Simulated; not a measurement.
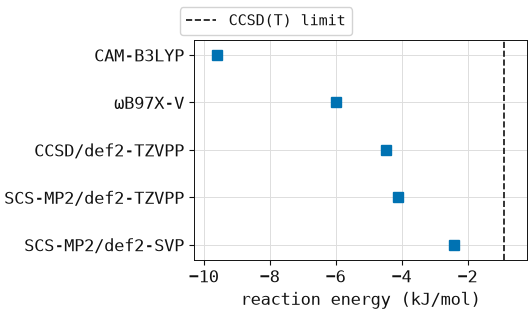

Electronic reaction energy of CH₆FNOSn (C[O][SnH]([NH2])[F]) + H₂O (O) → SnNH₄OF ([NH2][SnH]([OH])[F]) + CH₄O (CO) (SMILES in brackets) at several levels (functionals in def2-TZVPP unless a basis is named), isolated molecules at PBE0-D4 triple-zeta geometries, minima by their frequencies, no zero-point or thermal terms. The line is frozen-core CCSD(T) at the basis limit (MP2 extrapolated from triple and quadruple zeta, plus CCSD(T) less MP2 in a smaller set). No dispersion term is added to CAM-B3LYP. The distance of CCSD/def2-TZVPP, SCS-MP2/def2-TZVPP and SCS-MP2/def2-SVP to the limit includes basis error. Core potentials past Kr.

> What range do the values span, the line included?

From −9.6 kJ/mol (CAM-B3LYP) to −0.9 kJ/mol (CCSD(T) limit).

> What do zero-point energy and temperature add?

Zero-point change 4.4 kJ/mol; at 298.15 K and 1 bar the CCSD(T) limit plus thermal terms gives an enthalpy of reaction of 0.4 and a free energy of −0.8 kJ/mol (harmonic PBE0-D4 modes, ideal gas).

Note: outer-core shells are correlated without core-valence functions, which makes the correlated values less sure; spin-orbit coupling is left out, and with Sn it can shift these values; one conformer of each flexible molecule.
